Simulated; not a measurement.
## GeH2ClF3: molecular dynamics (part 1 of 4)

System: GeH2ClF3.
Method: RKS B3LYP/def2-SVP.

It belongs to a series of runs on one base structure; here: dynamics from the highest image of the converged band.

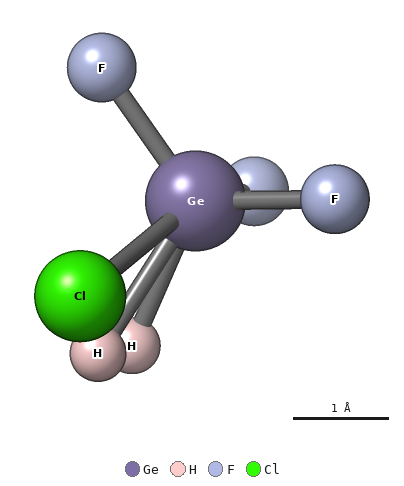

Figure 1. The input geometry (ball-and-stick view, seen at a tilt). Sticks mark near contacts.

### Input file
```yaml
crystal:
  periodic: [false, false, false]
  atoms:
    - { symbol: Ge, position_ang: [-0.269503, -1.0e-06, -0.000287] }
    - { symbol: H, position_ang: [0.049602, 5.0e-06, 1.725617] }
    - { symbol: F, position_ang: [1.460175, -3.0e-06, -0.121664] }
    - { symbol: F, position_ang: [-0.633066, 1.472237, -0.805296] }
    - { symbol: F, position_ang: [-0.633067, -1.472236, -0.805302] }
    - { symbol: Cl, position_ang: [-2.423747, -5.0e-06, 1.14384] }
    - { symbol: H, position_ang: [-0.920492, 3.0e-06, 1.821894] }
basis:
  gaussian: { orbitals: def2-SVP }
hamiltonian:
  xc: b3lyp
md:
  timestep: 0.5
  n_steps: 200
  ensemble: nve
  temperature: 100.0
  initial_velocities: maxwell_boltzmann
  seed: 2291
```

Run on 2 threads of Arm Neoverse V2, 24 GiB of memory available, shared host.

Launched with:
```bash
dft run input.yaml --threads 2 --pin off --max-ram 3072MiB --backend cpu --events-out ev --progress --plain --runs-dir out
```

### Log
```
Engine: dft, aarch64-unknown-linux-gnu
Functional definition: B3LYP
  parameter a0 = 0.2
  parameter ax = 0.72
  parameter ac = 0.81
  exchange = (1 - a0 - ax)*slater_x + ax*b88_x + a0*exact_x
  correlation = (1 - ac)*vwn_rpa_c + ac*lyp_c
1033 factors; integrals over basis functions are off by at most 4.4e-4 eV
mean field evaluation 1: about -77203.9877 eV, gradient 5.7e1 eV
mean field evaluation 2: about -77192.0827 eV, gradient 1.1e2 eV
mean field evaluation 4: about -77209.0634 eV, gradient 2.9e0 eV
mean field evaluation 8: about -77209.0975 eV, gradient 8.4e-2 eV
mean field evaluation 16: about -77209.0976 eV, gradient 2.4e-5 eV
mean field -77209.09756257 eV, -2837.3820012183 hartree, gradient 2.4e-5 eV, S^2 0.000000; 0 other end points of the search recorded, 0 dependent functions left out
the calculation of the forces begins
reference -77209.09776599 eV, -2837.3820086942 hartree; 39, 39 occupied and 63, 63 virtual orbitals, 1033 factors
md step     0: t =     0.00 fs  T =   100.0 K  F+E_penalty+E_count = -77209.09756257 eV  E_kin = 0.064630 eV  conserved = -77209.03293257 eV  (27 SCF iters)
these checks for a lower state are left out or cut short: starts, cluster_reference, orbital_swaps, neighbouring_geometries, increment
1033 factors; integrals over basis functions are off by at most 4.3e-4 eV
mean field -77209.09720275 eV, -2837.3819879954 hartree, gradient 1.8e-5 eV, S^2 0.000000; 0 other end points of the search recorded, 0 dependent functions left out
the calculation of the forces begins
reference -77209.09740602 eV, -2837.3819954653 hartree; 39, 39 occupied and 63, 63 virtual orbitals, 1033 factors
md step     1: t =     0.50 fs  T =    99.4 K  F+E_penalty+E_count = -77209.09720275 eV  E_kin = 0.064270 eV  conserved = -77209.03293299 eV  (25 SCF iters)
[... from here on the SCF iterations and repeated set-up lines of each step are left out, up to the last step ...]
md step     2: t =     1.00 fs  T =    97.7 K  F+E_penalty+E_count = -77209.09607020 eV  E_kin = 0.063142 eV  conserved = -77209.03292833 eV  (26 SCF iters)
md step     3: t =     1.50 fs  T =    94.9 K  F+E_penalty+E_count = -77209.09425031 eV  E_kin = 0.061332 eV  conserved = -77209.03291852 eV  (26 SCF iters)
md step     4: t =     2.00 fs  T =    91.3 K  F+E_penalty+E_count = -77209.09190888 eV  E_kin = 0.059004 eV  conserved = -77209.03290444 eV  (25 SCF iters)
md step     5: t =     2.50 fs  T =    87.3 K  F+E_penalty+E_count = -77209.08927861 eV  E_kin = 0.056391 eV  conserved = -77209.03288733 eV  (25 SCF iters)
md step     6: t =     3.00 fs  T =    83.2 K  F+E_penalty+E_count = -77209.08663744 eV  E_kin = 0.053768 eV  conserved = -77209.03286954 eV  (25 SCF iters)
md step     7: t =     3.50 fs  T =    79.6 K  F+E_penalty+E_count = -77209.08427684 eV  E_kin = 0.051424 eV  conserved = -77209.03285241 eV  (25 SCF iters)
md step     8: t =     4.00 fs  T =    76.8 K  F+E_penalty+E_count = -77209.08247175 eV  E_kin = 0.049634 eV  conserved = -77209.03283812 eV  (25 SCF iters)
md step     9: t =     4.50 fs  T =    75.2 K  F+E_penalty+E_count = -77209.08145153 eV  E_kin = 0.048624 eV  conserved = -77209.03282769 eV  (25 SCF iters)
md step    10: t =     5.00 fs  T =    75.1 K  F+E_penalty+E_count = -77209.08138440 eV  E_kin = 0.048563 eV  conserved = -77209.03282112 eV  (26 SCF iters)
md step    11: t =     5.50 fs  T =    76.7 K  F+E_penalty+E_count = -77209.08237805 eV  E_kin = 0.049561 eV  conserved = -77209.03281728 eV  (25 SCF iters)
md step    12: t =     6.00 fs  T =    80.0 K  F+E_penalty+E_count = -77209.08449755 eV  E_kin = 0.051683 eV  conserved = -77209.03281415 eV  (25 SCF iters)
md step    13: t =     6.50 fs  T =    85.1 K  F+E_penalty+E_count = -77209.08779661 eV  E_kin = 0.054987 eV  conserved = -77209.03280937 eV  (25 SCF iters)
md step    14: t =     7.00 fs  T =    92.1 K  F+E_penalty+E_count = -77209.09235480 eV  E_kin = 0.059554 eV  conserved = -77209.03280078 eV  (26 SCF iters)
md step    15: t =     7.50 fs  T =   101.4 K  F+E_penalty+E_count = -77209.09831160 eV  E_kin = 0.065525 eV  conserved = -77209.03278695 eV  (26 SCF iters)
md step    16: t =     8.00 fs  T =   113.1 K  F+E_penalty+E_count = -77209.10588882 eV  E_kin = 0.073122 eV  conserved = -77209.03276728 eV  (26 SCF iters)
md step    17: t =     8.50 fs  T =   127.9 K  F+E_penalty+E_count = -77209.11539672 eV  E_kin = 0.082653 eV  conserved = -77209.03274366 eV  (27 SCF iters)
md step    18: t =     9.00 fs  T =   146.2 K  F+E_penalty+E_count = -77209.12721444 eV  E_kin = 0.094496 eV  conserved = -77209.03271846 eV  (26 SCF iters)
md step    19: t =     9.50 fs  T =   168.7 K  F+E_penalty+E_count = -77209.14174978 eV  E_kin = 0.109053 eV  conserved = -77209.03269635 eV  (30 SCF iters)
md step    20: t =    10.00 fs  T =   196.0 K  F+E_penalty+E_count = -77209.15937129 eV  E_kin = 0.126689 eV  conserved = -77209.03268274 eV  (29 SCF iters)
md step    21: t =    10.50 fs  T =   228.4 K  F+E_penalty+E_count = -77209.18032384 eV  E_kin = 0.147639 eV  conserved = -77209.03268511 eV  (31 SCF iters)
md step    22: t =    11.00 fs  T =   266.0 K  F+E_penalty+E_count = -77209.20463331 eV  E_kin = 0.171925 eV  conserved = -77209.03270831 eV  (30 SCF iters)
md step    23: t =    11.50 fs  T =   308.4 K  F+E_penalty+E_count = -77209.23204015 eV  E_kin = 0.199287 eV  conserved = -77209.03275331 eV  (31 SCF iters)
md step    24: t =    12.00 fs  T =   354.6 K  F+E_penalty+E_count = -77209.26200256 eV  E_kin = 0.229190 eV  conserved = -77209.03281216 eV  (30 SCF iters)
md step    25: t =    12.50 fs  T =   403.8 K  F+E_penalty+E_count = -77209.29382903 eV  E_kin = 0.260963 eV  conserved = -77209.03286602 eV  (30 SCF iters)
md step    26: t =    13.00 fs  T =   455.0 K  F+E_penalty+E_count = -77209.32696140 eV  E_kin = 0.294071 eV  conserved = -77209.03289044 eV  (31 SCF iters)
md step    27: t =    13.50 fs  T =   508.2 K  F+E_penalty+E_count = -77209.36132548 eV  E_kin = 0.328457 eV  conserved = -77209.03286862 eV  (31 SCF iters)
md step    28: t =    14.00 fs  T =   564.3 K  F+E_penalty+E_count = -77209.39753031 eV  E_kin = 0.364718 eV  conserved = -77209.03281208 eV  (30 SCF iters)
md step    29: t =    14.50 fs  T =   624.9 K  F+E_penalty+E_count = -77209.43663590 eV  E_kin = 0.403869 eV  conserved = -77209.03276688 eV  (30 SCF iters)
md step    30: t =    15.00 fs  T =   691.1 K  F+E_penalty+E_count = -77209.47943215 eV  E_kin = 0.446644 eV  conserved = -77209.03278822 eV  (30 SCF iters)
md step    31: t =    15.50 fs  T =   762.4 K  F+E_penalty+E_count = -77209.52562356 eV  E_kin = 0.492728 eV  conserved = -77209.03289507 eV  (30 SCF iters)
md step    32: t =    16.00 fs  T =   836.3 K  F+E_penalty+E_count = -77209.57357718 eV  E_kin = 0.540531 eV  conserved = -77209.03304645 eV  (31 SCF iters)
md step    33: t =    16.50 fs  T =   909.5 K  F+E_penalty+E_count = -77209.62095152 eV  E_kin = 0.587782 eV  conserved = -77209.03316983 eV  (32 SCF iters)
md step    34: t =    17.00 fs  T =   978.8 K  F+E_penalty+E_count = -77209.66580220 eV  E_kin = 0.632590 eV  conserved = -77209.03321184 eV  (31 SCF iters)
md step    35: t =    17.50 fs  T =  1043.2 K  F+E_penalty+E_count = -77209.70740989 eV  E_kin = 0.674240 eV  conserved = -77209.03316955 eV  (31 SCF iters)
md step    36: t =    18.00 fs  T =  1103.6 K  F+E_penalty+E_count = -77209.74636142 eV  E_kin = 0.713280 eV  conserved = -77209.03308153 eV  (31 SCF iters)
md step    37: t =    18.50 fs  T =  1161.9 K  F+E_penalty+E_count = -77209.78396935 eV  E_kin = 0.750967 eV  conserved = -77209.03300246 eV  (30 SCF iters)
md step    38: t =    19.00 fs  T =  1219.9 K  F+E_penalty+E_count = -77209.82142257 eV  E_kin = 0.788445 eV  conserved = -77209.03297764 eV  (31 SCF iters)
md step    39: t =    19.50 fs  T =  1278.1 K  F+E_penalty+E_count = -77209.85907568 eV  E_kin = 0.826050 eV  conserved = -77209.03302532 eV  (29 SCF iters)
md step    40: t =    20.00 fs  T =  1335.3 K  F+E_penalty+E_count = -77209.89615890 eV  E_kin = 0.863029 eV  conserved = -77209.03312990 eV  (31 SCF iters)
md step    41: t =    20.50 fs  T =  1389.1 K  F+E_penalty+E_count = -77209.93104088 eV  E_kin = 0.897800 eV  conserved = -77209.03324050 eV  (31 SCF iters)
md step    42: t =    21.00 fs  T =  1437.0 K  F+E_penalty+E_count = -77209.96202688 eV  E_kin = 0.928738 eV  conserved = -77209.03328906 eV  (31 SCF iters)
md step    43: t =    21.50 fs  T =  1477.9 K  F+E_penalty+E_count = -77209.98840099 eV  E_kin = 0.955173 eV  conserved = -77209.03322836 eV  (31 SCF iters)
md step    44: t =    22.00 fs  T =  1513.3 K  F+E_penalty+E_count = -77210.01111071 eV  E_kin = 0.978034 eV  conserved = -77209.03307631 eV  (31 SCF iters)
md step    45: t =    22.50 fs  T =  1546.5 K  F+E_penalty+E_count = -77210.03243682 eV  E_kin = 0.999509 eV  conserved = -77209.03292807 eV  (32 SCF iters)
md step    46: t =    23.00 fs  T =  1580.8 K  F+E_penalty+E_count = -77210.05456397 eV  E_kin = 1.021676 eV  conserved = -77209.03288802 eV  (31 SCF iters)
md step    47: t =    23.50 fs  T =  1617.0 K  F+E_penalty+E_count = -77210.07803507 eV  E_kin = 1.045056 eV  conserved = -77209.03297939 eV  (31 SCF iters)
md step    48: t =    24.00 fs  T =  1652.9 K  F+E_penalty+E_count = -77210.10142155 eV  E_kin = 1.068300 eV  conserved = -77209.03312147 eV  (31 SCF iters)
md step    49: t =    24.50 fs  T =  1685.5 K  F+E_penalty+E_count = -77210.12252844 eV  E_kin = 1.089328 eV  conserved = -77209.03320092 eV  (31 SCF iters)
md step    50: t =    25.00 fs  T =  1712.7 K  F+E_penalty+E_count = -77210.14007350 eV  E_kin = 1.106909 eV  conserved = -77209.03316495 eV  (32 SCF iters)
md step    51: t =    25.50 fs  T =  1735.2 K  F+E_penalty+E_count = -77210.15452647 eV  E_kin = 1.121486 eV  conserved = -77209.03304096 eV  (31 SCF iters)
md step    52: t =    26.00 fs  T =  1755.9 K  F+E_penalty+E_count = -77210.16773679 eV  E_kin = 1.134837 eV  conserved = -77209.03290019 eV  (31 SCF iters)
md step    53: t =    26.50 fs  T =  1777.9 K  F+E_penalty+E_count = -77210.18184659 eV  E_kin = 1.149035 eV  conserved = -77209.03281203 eV  (31 SCF iters)
md step    54: t =    27.00 fs  T =  1803.2 K  F+E_penalty+E_count = -77210.19819914 eV  E_kin = 1.165385 eV  conserved = -77209.03281438 eV  (31 SCF iters)
md step    55: t =    27.50 fs  T =  1831.7 K  F+E_penalty+E_count = -77210.21673127 eV  E_kin = 1.183829 eV  conserved = -77209.03290221 eV  (31 SCF iters)
md step    56: t =    28.00 fs  T =  1861.4 K  F+E_penalty+E_count = -77210.23605122 eV  E_kin = 1.203022 eV  conserved = -77209.03302904 eV  (31 SCF iters)
md step    57: t =    28.50 fs  T =  1889.3 K  F+E_penalty+E_count = -77210.25418499 eV  E_kin = 1.221065 eV  conserved = -77209.03312004 eV  (31 SCF iters)
md step    58: t =    29.00 fs  T =  1913.4 K  F+E_penalty+E_count = -77210.26974590 eV  E_kin = 1.236639 eV  conserved = -77209.03310737 eV  (30 SCF iters)
md step    59: t =    29.50 fs  T =  1934.0 K  F+E_penalty+E_count = -77210.28295316 eV  E_kin = 1.249972 eV  conserved = -77209.03298111 eV  (31 SCF iters)
md step    60: t =    30.00 fs  T =  1954.1 K  F+E_penalty+E_count = -77210.29572931 eV  E_kin = 1.262909 eV  conserved = -77209.03282057 eV  (31 SCF iters)
md step    61: t =    30.50 fs  T =  1977.0 K  F+E_penalty+E_count = -77210.31048883 eV  E_kin = 1.277739 eV  conserved = -77209.03274942 eV  (32 SCF iters)
md step    62: t =    31.00 fs  T =  2004.5 K  F+E_penalty+E_count = -77210.32832041 eV  E_kin = 1.295496 eV  conserved = -77209.03282405 eV  (31 SCF iters)
md step    63: t =    31.50 fs  T =  2034.8 K  F+E_penalty+E_count = -77210.34810453 eV  E_kin = 1.315117 eV  conserved = -77209.03298760 eV  (31 SCF iters)
md step    64: t =    32.00 fs  T =  2064.4 K  F+E_penalty+E_count = -77210.36736684 eV  E_kin = 1.334247 eV  conserved = -77209.03312026 eV  (31 SCF iters)
md step    65: t =    32.50 fs  T =  2090.3 K  F+E_penalty+E_count = -77210.38409873 eV  E_kin = 1.350962 eV  conserved = -77209.03313637 eV  (32 SCF iters)
md step    66: t =    33.00 fs  T =  2112.0 K  F+E_penalty+E_count = -77210.39803728 eV  E_kin = 1.364993 eV  conserved = -77209.03304401 eV  (32 SCF iters)
md step    67: t =    33.50 fs  T =  2131.7 K  F+E_penalty+E_count = -77210.41059857 eV  E_kin = 1.377687 eV  conserved = -77209.03291185 eV  (32 SCF iters)
md step    68: t =    34.00 fs  T =  2152.3 K  F+E_penalty+E_count = -77210.42384404 eV  E_kin = 1.391027 eV  conserved = -77209.03281710 eV  (32 SCF iters)
md step    69: t =    34.50 fs  T =  2176.2 K  F+E_penalty+E_count = -77210.43926787 eV  E_kin = 1.406459 eV  conserved = -77209.03280913 eV  (32 SCF iters)
md step    70: t =    35.00 fs  T =  2203.5 K  F+E_penalty+E_count = -77210.45700777 eV  E_kin = 1.424115 eV  conserved = -77209.03289271 eV  (32 SCF iters)
md step    71: t =    35.50 fs  T =  2232.3 K  F+E_penalty+E_count = -77210.47575368 eV  E_kin = 1.442724 eV  conserved = -77209.03302972 eV  (32 SCF iters)
md step    72: t =    36.00 fs  T =  2259.3 K  F+E_penalty+E_count = -77210.49336169 eV  E_kin = 1.460213 eV  conserved = -77209.03314913 eV  (33 SCF iters)
md step    73: t =    36.50 fs  T =  2281.9 K  F+E_penalty+E_count = -77210.50798436 eV  E_kin = 1.474809 eV  conserved = -77209.03317560 eV  (32 SCF iters)
md step    74: t =    37.00 fs  T =  2299.5 K  F+E_penalty+E_count = -77210.51922245 eV  E_kin = 1.486143 eV  conserved = -77209.03307977 eV  (32 SCF iters)
md step    75: t =    37.50 fs  T =  2314.1 K  F+E_penalty+E_count = -77210.52852171 eV  E_kin = 1.495600 eV  conserved = -77209.03292172 eV  (32 SCF iters)
md step    76: t =    38.00 fs  T =  2329.3 K  F+E_penalty+E_count = -77210.53824604 eV  E_kin = 1.505423 eV  conserved = -77209.03282265 eV  (32 SCF iters)
md step    77: t =    38.50 fs  T =  2347.2 K  F+E_penalty+E_count = -77210.54986885 eV  E_kin = 1.517001 eV  conserved = -77209.03286791 eV  (29 SCF iters)
md step    78: t =    39.00 fs  T =  2366.9 K  F+E_penalty+E_count = -77210.56272722 eV  E_kin = 1.529702 eV  conserved = -77209.03302523 eV  (32 SCF iters)
md step    79: t =    39.50 fs  T =  2384.8 K  F+E_penalty+E_count = -77210.57449535 eV  E_kin = 1.541319 eV  conserved = -77209.03317607 eV  (32 SCF iters)
md step    80: t =    40.00 fs  T =  2397.8 K  F+E_penalty+E_count = -77210.58293323 eV  E_kin = 1.549712 eV  conserved = -77209.03322147 eV  (32 SCF iters)
md step    81: t =    40.50 fs  T =  2404.8 K  F+E_penalty+E_count = -77210.58738782 eV  E_kin = 1.554240 eV  conserved = -77209.03314756 eV  (31 SCF iters)
md step    82: t =    41.00 fs  T =  2407.6 K  F+E_penalty+E_count = -77210.58903127 eV  E_kin = 1.556017 eV  conserved = -77209.03301402 eV  (32 SCF iters)
md step    83: t =    41.50 fs  T =  2409.2 K  F+E_penalty+E_count = -77210.58997518 eV  E_kin = 1.557075 eV  conserved = -77209.03290034 eV  (32 SCF iters)
md step    84: t =    42.00 fs  T =  2412.5 K  F+E_penalty+E_count = -77210.59203157 eV  E_kin = 1.559167 eV  conserved = -77209.03286449 eV  (32 SCF iters)
md step    85: t =    42.50 fs  T =  2418.2 K  F+E_penalty+E_count = -77210.59578824 eV  E_kin = 1.562866 eV  conserved = -77209.03292236 eV  (32 SCF iters)
md step    86: t =    43.00 fs  T =  2425.0 K  F+E_penalty+E_count = -77210.60034370 eV  E_kin = 1.567299 eV  conserved = -77209.03304494 eV  (32 SCF iters)
md step    87: t =    43.50 fs  T =  2430.2 K  F+E_penalty+E_count = -77210.60377426 eV  E_kin = 1.570608 eV  conserved = -77209.03316588 eV  (32 SCF iters)
md step    88: t =    44.00 fs  T =  2430.7 K  F+E_penalty+E_count = -77210.60419151 eV  E_kin = 1.570985 eV  conserved = -77209.03320638 eV  (32 SCF iters)
md step    89: t =    44.50 fs  T =  2425.9 K  F+E_penalty+E_count = -77210.60095616 eV  E_kin = 1.567833 eV  conserved = -77209.03312276 eV  (31 SCF iters)
md step    90: t =    45.00 fs  T =  2417.4 K  F+E_penalty+E_count = -77210.59530807 eV  E_kin = 1.562353 eV  conserved = -77209.03295539 eV  (32 SCF iters)
md step    91: t =    45.50 fs  T =  2409.0 K  F+E_penalty+E_count = -77210.58973633 eV  E_kin = 1.556919 eV  conserved = -77209.03281714 eV  (31 SCF iters)
md step    92: t =    46.00 fs  T =  2403.6 K  F+E_penalty+E_count = -77210.58627611 eV  E_kin = 1.553462 eV  conserved = -77209.03281363 eV  (31 SCF iters)
md step    93: t =    46.50 fs  T =  2401.5 K  F+E_penalty+E_count = -77210.58499829 eV  E_kin = 1.552059 eV  conserved = -77209.03293913 eV  (31 SCF iters)
md step    94: t =    47.00 fs  T =  2399.8 K  F+E_penalty+E_count = -77210.58407931 eV  E_kin = 1.550993 eV  conserved = -77209.03308634 eV  (31 SCF iters)
md step    95: t =    47.50 fs  T =  2395.5 K  F+E_penalty+E_count = -77210.58136978 eV  E_kin = 1.548226 eV  conserved = -77209.03314421 eV  (31 SCF iters)
md step    96: t =    48.00 fs  T =  2387.4 K  F+E_penalty+E_count = -77210.57605946 eV  E_kin = 1.542981 eV  conserved = -77209.03307863 eV  (27 SCF iters)
md step    97: t =    48.50 fs  T =  2377.0 K  F+E_penalty+E_count = -77210.56921022 eV  E_kin = 1.536272 eV  conserved = -77209.03293801 eV  (31 SCF iters)
md step    98: t =    49.00 fs  T =  2367.7 K  F+E_penalty+E_count = -77210.56305378 eV  E_kin = 1.530252 eV  conserved = -77209.03280148 eV  (31 SCF iters)
md step    99: t =    49.50 fs  T =  2362.7 K  F+E_penalty+E_count = -77210.55976216 eV  E_kin = 1.527028 eV  conserved = -77209.03273417 eV  (31 SCF iters)
md step   100: t =    50.00 fs  T =  2363.7 K  F+E_penalty+E_count = -77210.56041017 eV  E_kin = 1.527647 eV  conserved = -77209.03276272 eV  (32 SCF iters)
md step   101: t =    50.50 fs  T =  2369.9 K  F+E_penalty+E_count = -77210.56454493 eV  E_kin = 1.531677 eV  conserved = -77209.03286827 eV  (32 SCF iters)
md step   102: t =    51.00 fs  T =  2378.9 K  F+E_penalty+E_count = -77210.57048904 eV  E_kin = 1.537497 eV  conserved = -77209.03299154 eV  (31 SCF iters)
md step   103: t =    51.50 fs  T =  2387.8 K  F+E_penalty+E_count = -77210.57628627 eV  E_kin = 1.543233 eV  conserved = -77209.03305359 eV  (32 SCF iters)
md step   104: t =    52.00 fs  T =  2395.1 K  F+E_penalty+E_count = -77210.58093023 eV  E_kin = 1.547932 eV  conserved = -77209.03299860 eV  (32 SCF iters)
md step   105: t =    52.50 fs  T =  2401.9 K  F+E_penalty+E_count = -77210.58519443 eV  E_kin = 1.552349 eV  conserved = -77209.03284584 eV  (31 SCF iters)
md step   106: t =    53.00 fs  T =  2411.6 K  F+E_penalty+E_count = -77210.59131925 eV  E_kin = 1.558622 eV  conserved = -77209.03269734 eV  (32 SCF iters)
md step   107: t =    53.50 fs  T =  2427.4 K  F+E_penalty+E_count = -77210.60147925 eV  E_kin = 1.568811 eV  conserved = -77209.03266819 eV  (31 SCF iters)
md step   108: t =    54.00 fs  T =  2449.8 K  F+E_penalty+E_count = -77210.61609982 eV  E_kin = 1.583317 eV  conserved = -77209.03278255 eV  (32 SCF iters)
```

Timing: the B3LYP/def2-SVP dynamics run behind this (7 atoms in its input) took 7 min of wall time on 2 threads of Arm Neoverse V2. The machine was shared, so the time is rough. The program was a development build.
